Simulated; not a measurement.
## Screened interactions in Tl2PtF6 (started from the K2PtCl6 type) (Fm-3m)

How strongly is the local Coulomb interaction screened in Tl2PtF6 (started from the K2PtCl6 type) (Fm-3m)?

Calculated with an electronic-structure code; non-magnetic PBE, then constrained RPA, plane waves, PAW.

The structure was built from a prototype and need not be the compound's stable phase.

**1. Set-up**

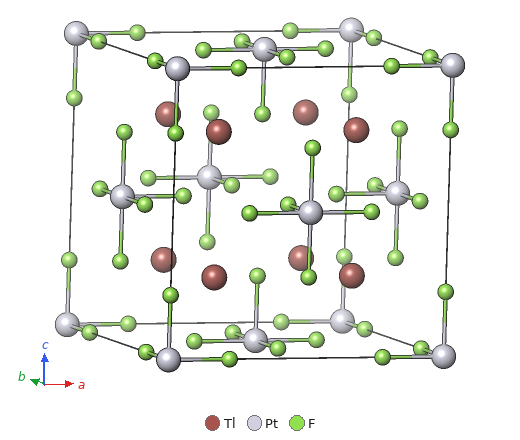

The cell as given, slightly off an axis (thallium brown, platinum light grey, fluorine green). This picture shows the conventional cell, with its axes. Some periodic images of atoms are drawn too.

The structure was relaxed with PBE. The structure type comes from a generator and need not be one that this composition takes. The structure was generated from a model, not taken from a measurement. The runs that relaxed it are not among those shown. The program's search for lower electronic states was switched off, so nothing shows that the state found is the lowest. Spin-orbit coupling is left out unless a step names it. The default PAW set here is soft_2. Its files were made with PBE.

**2. PBE bands and orbital weights**

This step: DFT, PBE, plane waves, PAW.

The input, input.yaml:

```yaml
crystal:
  lattice:
    - [4.4309057, 0.0, 4.4309057]
    - [4.4309057, 4.4309057, 0.0]
    - [0.0, 4.4309057, 4.4309057]
  atoms:
    - { symbol: Tl, position: [0.25, 0.25, 0.25] }
    - { symbol: Tl, position: [0.75, 0.75, 0.75] }
    - { symbol: Pt, position: [0.0, 0.0, 0.0] }
    - { symbol: F, position: [0.2218631043, 0.2218631043, 0.7781368957] }
    - { symbol: F, position: [0.7781368957, 0.7781368957, 0.2218631043] }
    - { symbol: F, position: [0.2218631043, 0.7781368957, 0.2218631043] }
    - { symbol: F, position: [0.7781368957, 0.2218631043, 0.7781368957] }
    - { symbol: F, position: [0.7781368957, 0.2218631043, 0.2218631043] }
    - { symbol: F, position: [0.2218631043, 0.7781368957, 0.7781368957] }
kpoints:
  mp_grid: { grid: [4, 4, 4] }
  band_path:
    path:
      - [[0.0, 0.0, 0.0], [0.5, 0.0, 0.5], [0.625, 0.25, 0.625]]
      - [[0.375, 0.375, 0.75], [0.0, 0.0, 0.0], [0.5, 0.5, 0.5], [0.5, 0.25, 0.75], [0.5, 0.0, 0.5]]
    npoints: 10
hamiltonian:
  xc: pbe
scf:
  occupations: { method: gaussian, width: 0.08 }
  n_extra_bands: 19
  max_iter: 150
  lower_state_search: "off"
output:
  eigenvalues: true
  forces: true
  stress: true
  fatbands: true
  write_density: true
  write_potential: true
  elf: true
  volumetric_format: npy
```

Launch:

```bash
$ dft run input.yaml --threads 4 --pin off --max-ram 14745MiB --backend cpu --events-out ev --progress --plain --runs-dir out
```

Numbers of over 12 decimals in the logs are rounded to 6 here.

The program printed:

```text
scf.n_extra_bands = 19 over 43 filled bands (N_el = 86.0): the run solves 62 bands
Engine: dft, aarch64-unknown-linux-gnu
Pseudopotentials: kind: paw
Pseudopotential: Tl, paw, valence charge 13, recommended cutoff 420 eV (normal), Tl.paw
Pseudopotential: Pt, paw, valence charge 18, recommended cutoff 420 eV (normal), Pt.paw
Pseudopotential: F, paw, valence charge 7, recommended cutoff 420 eV (normal), F.paw
Functional definition: PBE
  parameter kappa = 0.804
  parameter beta = 0.066725
  exchange = pbe_x(kappa = kappa, mu = beta*pi^2/3)
  correlation = pbe_c(beta = beta)
Crystal: 9 atoms, lattice volume = 173.983 Å³
Basis set: ecut = 420 eV, 3479 PW (Γ), exchange–correlation on 90×90×90 points (8 copies of the dense FFT grid, shifted against one another)
Bands: 62, of which v1, the nominal top of the filled ones, is band 43 counted from 1 (42 counted from 0)
Symmetry: 48 space group operations
Space group: Fm-3m (ITA 225), of the structure as read, at distance tolerance 5.6e-5 Å
k-points: 8 of 64
Non-local potential: Tl, projectors of the file, l = 0: 2, l = 1: 2, l = 2: 2, l = 3: 1
Non-local potential: Pt, projectors of the file, l = 0: 3, l = 1: 2, l = 2: 2, l = 3: 1
Non-local potential: F, projectors of the file, l = 0: 2, l = 1: 2, l = 2: 1
PAW form: soft (Blöchl's): semilocal exchange-correlation on the pseudo side does not see the compensation charge
PAW one-centre angular grid: Tl, 590 points (default); XC on 64 Gauss nodes
PAW one-centre angular grid: Pt, 590 points (default); XC on 64 Gauss nodes
PAW one-centre angular grid: F, 110 points (default); XC on 64 Gauss nodes
Initial density: superposition of atomic densities (neutral atoms: chi_scale 0, normalization atom), corrected by the library's trained network
Initial wavefunctions: pseudopotential atomic-orbital guess
Functional: x = pbe(κ = 0.804, μ = 0.219515), c = pbe(β = 0.066725)
SCF iter   1: F=—  HF=-40259.990946 eV  |F-HF|=—  |Δ(HF+E_count)|=         —  Δρ=1.84e-3  dr2=3.02e-3  ethr=1.77e-3  ⟨swp⟩=5.6  Hψ=1877  notcnv=0  defer=60
preconditioner: auto → Resta (q_TF=auto, 2.426 Å⁻¹)  ε∞=3.1  [insulator: Δε(μ)=2.393 eV  Ē_g=16.968 eV  σ=0.080 eV  W_gap=1.00  n_scr=50 (ndim 8)  ℏωp=24.9 eV  f_vac=0.176  D(μ)=0.00/eV (n_scr^D=0)  ε∞_Penn≈3.1]
SCF iter   2: F=—  HF=-40259.993818 eV  |F-HF|=—  |Δ(HF+E_count)|=   2.87e-3  Δρ=9.15e-4  dr2=4.99e-4  ethr=3.51e-6  ⟨swp⟩=2.6  Hψ=965  notcnv=0  defer=71
SCF iter   3: F=—  HF=-40259.994147 eV  |F-HF|=—  |Δ(HF+E_count)|=   3.28e-4  Δρ=2.88e-4  dr2=1.06e-4  ethr=5.81e-7  ⟨swp⟩=2.1  Hψ=667  notcnv=0  defer=71
SCF iter   4: F=—  HF=-40259.994188 eV  |F-HF|=—  |Δ(HF+E_count)|=   4.11e-5  Δρ=1.15e-4  dr2=2.37e-5  ethr=1.23e-7  ⟨swp⟩=2.0  Hψ=702  notcnv=0  defer=71
SCF iter   5: F=—  HF=-40259.994358 eV  |F-HF|=—  |Δ(HF+E_count)|=   1.70e-4  Δρ=3.11e-5  dr2=2.55e-6  ethr=2.76e-8  ⟨swp⟩=2.0  Hψ=576  notcnv=0  defer=71
SCF iter   6: F=—  HF=-40259.994357 eV  |F-HF|=—  |Δ(HF+E_count)|=   6.03e-7  Δρ=1.34e-5  dr2=4.20e-7  ethr=2.96e-9  ⟨swp⟩=2.0  Hψ=586  notcnv=0  defer=71
SCF iter   7: F=-40259.994357 eV  HF=-40259.994357 eV  |F-HF|=1.03e-8  |Δ(HF+E_count)|=   1.64e-7  Δρ=2.94e-6  dr2=2.24e-8  ethr=1.16e-10  ⟨swp⟩=16.1  Hψ=3594  notcnv=0
SCF 1 converged in 7 iterations: F = -40259.994357 eV  dr2 = 2.24e-8
  greatest PAW one-centre occupation: 1.000 electrons in one spin orbital (limit 2), on the Pt atom at site 2 (counted from 0), in its partial waves of l = 0
NSCF: frozen V_eff on 62 k-points
SCF converged after 7 iterations
Free energy (F): -40259.994357 eV
Harris-Foulkes:  -40259.994357 eV  (|F-HF|=1.03e-8)
Internal energy: -40259.994357 eV  (E = F + TS)
E sigma→0 (E₀):  -40259.994357 eV
Fermi energy:    4.647266 eV
--- Per-component energies (eV) ---
  E_band       = -806.704774
  E_kinetic    = 2524.810707
  E_local      = -9834.574120  (includes V_loc(G=0)·N_el)
  E_nonlocal   = 1275.932608
  E_hartree    = 3818.630276
  E_xc         = -1198.021397
  E_vxc        = -1194.045989  (∫ρ·V_xc dr)
  E_paw        = -30976.264591  (= ΣΔE_a)
  E_vpaw       = -1216.096452  (= ΣTr[D̂ρ^β])
  E_aug_tail   = 0.012546  (compensation charges beyond the density's cutoff)
  E_ewald      = -5870.520387
  E_smearing   = -0.000000  (= −TS)
  E_closure    = 0.000000  (closes the sum)
  Σ components = -40259.994357   (vs F -40259.994357, Δ=0.00e0)
--- Forces (eV/Å), atoms counted from 1 ---
  atom   1  Tl    -0.00000000     0.00000000     0.00000000
  atom   2  Tl    -0.00000000     0.00000000     0.00000000
  atom   3  Pt    -0.00000000     0.00000000    -0.00000000
  atom   4  F      0.00015247    -0.00000000     0.00000000
  atom   5  F     -0.00015247     0.00000000     0.00000000
  atom   6  F     -0.00000000    -0.00000000     0.00015247
  atom   7  F     -0.00000000     0.00000000    -0.00015247
  atom   8  F      0.00000000     0.00015247     0.00000000
  atom   9  F     -0.00000000    -0.00015247     0.00000000
  max |Σ_I F_I| component: 4.15e-18 eV/Å
--- Stress (GPa, compression-positive) ---
        0.008526       0.000000       0.000000
        0.000000       0.008526      -0.000000
       -0.000000       0.000000       0.008526
  P = ⅓ Tr σ = 0.0085 GPa (0.085 kbar)
--- Band table (eV; the first three rows and the last of 8) ---
  k-point 0: bands = [... 39 lower, 1.3242, 3.0103, 3.0103, 3.0103, 6.3244, 6.3244, 9.2793, 9.2793, ... 15 higher]
  k-point 1: bands = [... 39 lower, 1.5436, 3.0928, 3.0928, 3.2122, 6.2697, 6.2697, 8.8405, 9.2631, ... 15 higher]
  k-point 2: bands = [... 39 lower, 2.0800, 3.1701, 3.1701, 3.4165, 6.2146, 6.2146, 8.5057, 8.6672, ... 15 higher]
  k-point 7: bands = [... 39 lower, 1.9020, 3.2897, 3.3783, 3.3783, 5.9986, 6.2365, 7.6792, 8.1111, ... 15 higher]
```

Elapsed: 8.7 s, on 4 threads of Arm Neoverse V1, shared host; peak memory 0.72 GiB; 34 s of CPU time.

Numbers from this step:

```
pressure             : 0.008526 GPa
filled bands         : 43
gap                  : 2.396 eV
valence top at       : X
conduction bottom at : X
least direct gap     : 2.396 eV
```

The gap is direct, at (0.500, 0.000, 0.500).

The electronic bands at the labelled points (eV, zero at the Fermi level):

```
    point  band 40  band 41  band 42  band 43  band 44  band 45  band 46  band 47
        Γ    -3.32    -1.64    -1.64    -1.64     1.68     1.68     4.63     4.63
        X    -2.39    -1.36    -1.36    -1.20     1.20     1.68     2.87     3.75
        U    -2.57    -1.38    -1.29    -1.24     1.33     1.62     3.02     3.73
jump to K    -2.57    -1.38    -1.29    -1.24     1.33     1.62     3.02     3.73
        Γ    -3.32    -1.64    -1.64    -1.64     1.68     1.68     4.63     4.63
        L    -2.57    -1.48    -1.48    -1.23     1.57     1.57     3.86     4.02
        W    -2.75    -1.36    -1.27    -1.27     1.35     1.59     3.03     3.46
        X    -2.39    -1.36    -1.36    -1.20     1.20     1.68     2.87     3.75
```

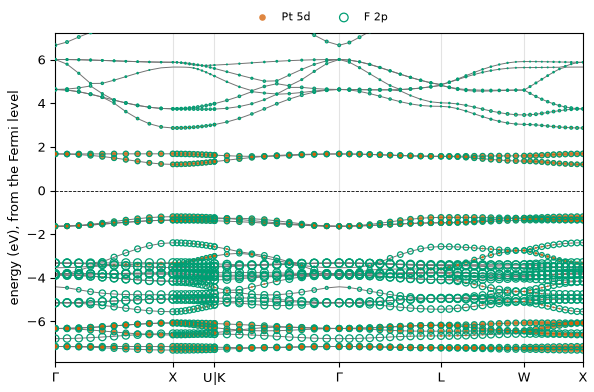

Electronic bands along the path; dots are coloured as in the legend, and their area grows with the weight.

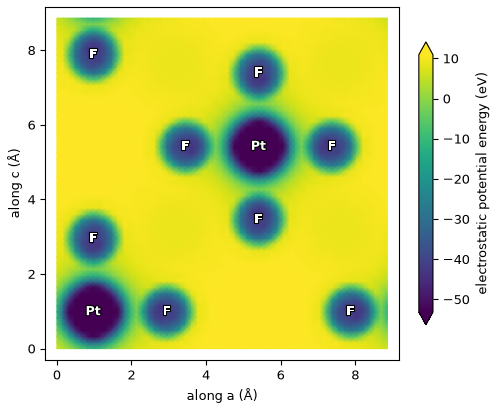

Electrostatic potential energy in the ac plane of the conventional cell at fractional y = 0.000, with atoms of Pt and F within 0.2 Å of it. With pseudopotentials it is smooth inside the atoms' cores, unlike the true potential. The map starts off the cell's origin, so that atoms lie inside it.

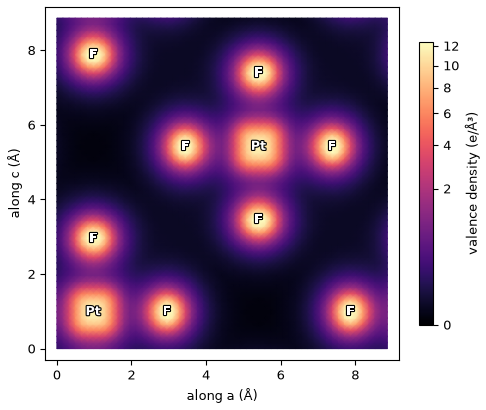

Valence density in the ac plane of the conventional cell at fractional y = 0.000, with atoms of Pt and F within 0.2 Å of it. It is the smooth field of the valence electrons, not physical close to the nuclei. The map starts off the cell's origin, so that atoms lie inside it. The colour scale is stretched toward low values.

**3. Constrained RPA: Pt eg, bands c1 to c2, 4×4×4 mesh, medium accuracy**

Constrained RPA screens the interaction with every transition except those inside the target bands, which a later many-body model would treat itself.

This step: constrained RPA on PBE, plane waves, PAW.

input.yaml, the sections that differ from step 2:

```yaml
kpoints:
  mp_grid: { grid: [4, 4, 4] }
output:
  crpa:
    kmesh: [4, 4, 4]
    target_bands: [c1, c2]
    projections: [{ species: Pt, l: d, shell: 5, orbitals: [dz2, dx2-y2] }]
  local_orbitals:
    kmesh: [8, 8, 8]
    orbitals: [{ species: Pt, l: d, shell: 5, orbitals: [dz2, dx2-y2] }]
    window: { bands: [c1, c2] }
    seedname: lo
# crystal, hamiltonian, scf: as in step 2
```

The program printed:

```text
[...]
Crystal: 9 atoms, lattice volume = 173.983 Å³
Basis set: ecut = 420 eV, 3479 PW (Γ)
Bands: 62, of which v1, the nominal top of the filled ones, is band 43 counted from 1 (42 counted from 0)
Symmetry: 48 space group operations
[...]
k-points: 8 of 64
[...]
SCF iter   1: F=—  HF=-40259.991168 eV  |F-HF|=—  |Δ(HF+E_count)|=         —  Δρ=1.84e-3  dr2=3.02e-3  ethr=1.77e-3  ⟨swp⟩=5.6  Hψ=1877  notcnv=0  defer=60
[...]
SCF iter   7: F=-40259.994410 eV  HF=-40259.994410 eV  |F-HF|=1.03e-8  |Δ(HF+E_count)|=   1.65e-7  Δρ=2.94e-6  dr2=2.24e-8  ethr=1.16e-10  ⟨swp⟩=11.1  Hψ=1985  notcnv=0
SCF 1 converged in 7 iterations: F = -40259.994410 eV  dr2 = 2.24e-8
[...]
NSCF: frozen V_eff on 32 k-points
[...]
cRPA screening: q 1/64
cRPA screening: q 2/64
cRPA screening: q 10/64 (q-point 3)
cRPA screening: q 14/64 (q-point 6)
cRPA screening: q 20/64 (q-point 7)
cRPA screening: q 44/64 (q-point 8)
cRPA screening: q 56/64 (q-point 11)
cRPA screening: q 59/64 (q-point 28)
SCF converged after 7 iterations
Free energy (F): -40259.994410 eV
[...]
Internal energy: -40259.994410 eV  (E = F + TS)
E sigma→0 (E₀):  -40259.994410 eV
Fermi energy:    4.647300 eV
[...]
--- Band table (eV; the first three rows and the last of 8) ---
  k-point 0: bands = [... 39 lower, 1.3242, 3.0103, 3.0103, 3.0103, 6.3244, 6.3244, 9.2793, 9.2793, ... 15 higher]
  k-point 1: bands = [... 39 lower, 1.5436, 3.0928, 3.0928, 3.2123, 6.2697, 6.2697, 8.8404, 9.2631, ... 15 higher]
  k-point 2: bands = [... 39 lower, 2.0800, 3.1701, 3.1701, 3.4165, 6.2147, 6.2147, 8.5057, 8.6672, ... 15 higher]
  k-point 7: bands = [... 39 lower, 1.9020, 3.2898, 3.3784, 3.3784, 5.9986, 6.2365, 7.6792, 8.1111, ... 15 higher]
--- cRPA (band scheme, projected local orbitals): target bands 44..45 (1-based), 2 Wannier function(s), 4×4×4 mesh, 90 bands' worth read of 95 solved, ecut_chi 136.0 eV, v(q+G=0) probe_charge, pair densities all_electron ---
  bands read: the sum over 90 bands ends inside a degenerate multiplet in 13 slots, whose members it reads at an even weight; the widest, k=0: bands 89 to 91 (counted from 1) at 2/3 each
  χ-basis size per q: N_G = 609..636
  window electrons = 0.0000, filled by tetrahedron_uncorrected; constrained ε̄⁻¹(q = 0, 0) head = 0.378033; min gauge Gram eig = 0.4849
  Kanamori averages over each shell's own Wannier functions (sites counted from 0, functions from 1):
    Site 2, 5D, 2 of 5 d orbitals (Wannier functions 1, 2; wannier90's mr 1, 4):
      screened: U = 4.5409 eV, U' = 3.7662 eV, J = 0.3874 eV
      screened, to within: U = 5.4e-3 eV, U' = 5.4e-3 eV, J = 5.6e-4 eV
      bare: V = 11.4852 eV, V' = 10.1285 eV, J = 0.6783 eV
  Hermiticity witness max|P − P†| over intra, direct and exchange elements: 5.33e-15 eV (screened), 3.55e-15 eV (bare)
  Reality witness max|Im| over intra, direct and exchange elements: 1.58e-20 eV (screened), 5.51e-20 eV (bare)
```

Elapsed: 1.9 min, on 4 threads; peak memory 1.3 GiB.

Numbers from this step:

- U: 4.541 eV
- U prime (inter-orbital): 3.766 eV
- J: 0.3874 eV
- bare V: 11.49 eV
- bare J: 0.6783 eV
- stated bound on U: 0.005321 eV
- U over bare V: 0.3954
- electrons in the window: 0
- head of the constrained inverse dielectric matrix: 0.3780
- least eigenvalue of the projection's overlap: 0.4849
- target functions: 2
- bands in the sums: 90
- r.m.s. miss of the model bands: 2.88e-5 eV
- width of the target bands: 0.4852 eV
- weight of the projected orbitals in the window: 0.5217

On the Pt eg shell, screening brings the on-site interaction from 11.5 eV down to U = 4.54 eV.

Kanamori averages over each shell's functions. Crpa shells, by row:

```csv
site,element,shell,orbitals,U (eV),U' (eV),J (eV),bare V (eV),bare V' (eV),bare J (eV),bound on U (eV)
3,Pt,5D,2,4.541,3.766,0.3874,11.49,10.13,0.6783,0.005321
```

Density-density elements U_iijj, eV. U matrix, by row:

| orbital | Pt3 dz2 | Pt3 dx2-y2 |
| --- | --- | --- |
| Pt3 dz2 | 4.541 | 3.766 |
| Pt3 dx2-y2 | 3.766 | 4.541 |

Exchange elements U_ijji, eV. J matrix, by row:

```
   orbital  Pt3 dz2  Pt3 dx2-y2
   Pt3 dz2        -       0.387
Pt3 dx2-y2    0.387           -
```

Projected local orbitals of the target window. The electronic bands at the labelled points (eV, zero at the Fermi level; # counts the bands kept):

| point | #1 | #2 |
| --- | --- | --- |
| Γ | 1.68 | 1.68 |
| X | 1.20 | 1.68 |
| U | 1.33 | 1.62 |
| jump to K | 1.33 | 1.62 |
| Γ | 1.68 | 1.68 |
| L | 1.57 | 1.57 |
| W | 1.35 | 1.59 |
| X | 1.20 | 1.68 |

The same for Kohn-Sham, solved directly:

```csv
point,#1,#2
Γ,1.68,1.68
X,1.20,1.68
U,1.33,1.62
K,1.33,1.62
Γ,1.68,1.68
L,1.57,1.57
W,1.35,1.59
X,1.20,1.68
```

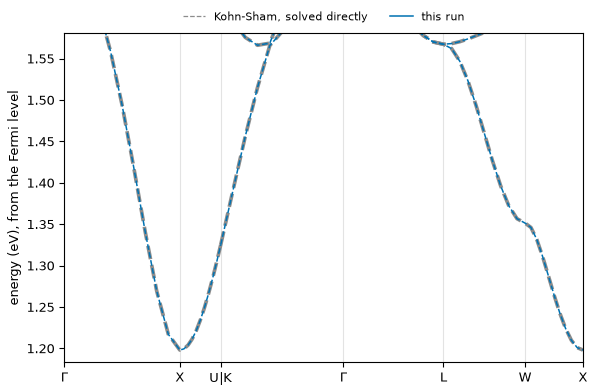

Electronic bands along the path; dashed: Kohn-Sham, solved directly.

Onsite levels, by row:

```csv
orbital,level less Fermi level (eV)
Pt3 dz2,1.538
Pt3 dx2-y2,1.538
```

Largest distinct elements between sites. Hoppings, by row:

```
      from          to     cell  distance (Å)    t (eV)
Pt3 dx2-y2  Pt3 dx2-y2   1 0 -1         6.266    0.0426
   Pt3 dz2     Pt3 dz2   1 -1 0         6.266    0.0285
   Pt3 dz2  Pt3 dx2-y2   -1 1 0         6.266    0.0245
   Pt3 dz2     Pt3 dz2   -1 0 1         6.266   -0.0139
   Pt3 dz2     Pt3 dz2   1 -1 1         8.862   -0.0092
Pt3 dx2-y2  Pt3 dx2-y2  -1 -1 1         8.862   -0.0073
   Pt3 dz2     Pt3 dz2   -1 1 1         8.862   -0.0036
Pt3 dx2-y2     Pt3 dz2  1 -1 -1         8.862   -0.0032
Pt3 dx2-y2  Pt3 dx2-y2  -1 1 -1         8.862   -0.0018
Pt3 dx2-y2  Pt3 dx2-y2   2 -1 0         10.85   9.00e-4
   Pt3 dz2     Pt3 dz2   2 0 -2         12.53  -5.00e-4
Pt3 dx2-y2  Pt3 dx2-y2   0 2 -2         12.53  -4.00e-4
```

(Continued in part 2 of 2.)

[Paths, hosts, dates, memory and timing lines, banners, echoed tables and standing remarks are left out of the program output.]

[Logs are printed without paths, hosts, clocks, repeated set-up lines and the standing remarks that a program may print on its own settings, such as how far it seeks lower states.]

[Runs of the session that timed out or met a known fault of the program may be left out.]

[Hosts, paths, dates, database ids (printed as entryN), source tags and the programs' standing remarks are cut or masked in the printed files.]
